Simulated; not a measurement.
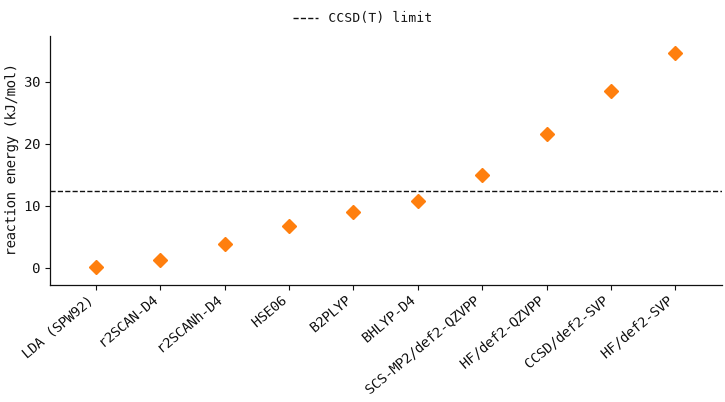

Electronic reaction energy of BNH₄SeO (NB(O)[SeH]) + PH₃O₂ (OPO) → PH₃SeO₂ (OP(O)[SeH]) + BNH₄O (NBO) (SMILES in brackets) at several levels (functionals in def2-TZVPP unless a basis is named), isolated molecules at PBE0-D4 triple-zeta geometries, minima by their frequencies, no zero-point or thermal terms. The line is frozen-core CCSD(T) at the basis limit (MP2 extrapolated from triple and quadruple zeta, plus CCSD(T) less MP2 in a smaller set). B2PLYP holds a correlation term that converges slowly with the basis, so part of the distance to the limit is basis error. No dispersion term is added to HSE06 and B2PLYP. The distance of SCS-MP2/def2-QZVPP, CCSD/def2-SVP and HF/def2-SVP to the limit includes basis error. The limit lies 6.0 kJ/mol from CCSD(T)/def2-TZVPP, so the line itself is uncertain by a part of that.

### Which level comes closest to the line (CCSD(T) limit), and which misses most?

Closest BHLYP-D4 (10.8 kJ/mol), against 12.4 kJ/mol; farthest HF/def2-SVP (34.6 kJ/mol).

### Give the values.

```tsv
level	kJ/mol	less CCSD(T) limit
LDA (SPW92)	0.1	−12.3
r2SCAN-D4	1.3	−11.1
r2SCANh-D4	3.8	−8.6
HSE06	6.8	−5.6
B2PLYP	9.0	−3.4
BHLYP-D4	10.8	−1.6
SCS-MP2/def2-QZVPP	14.9	2.5
HF/def2-QZVPP	21.5	9.1
CCSD/def2-SVP	28.4	16.0
HF/def2-SVP	34.6	22.1
CCSD(T) limit	12.4	0.0
```

Note: no scalar relativity up to krypton; outer-core shells are correlated without core-valence functions, which makes the correlated values less sure.
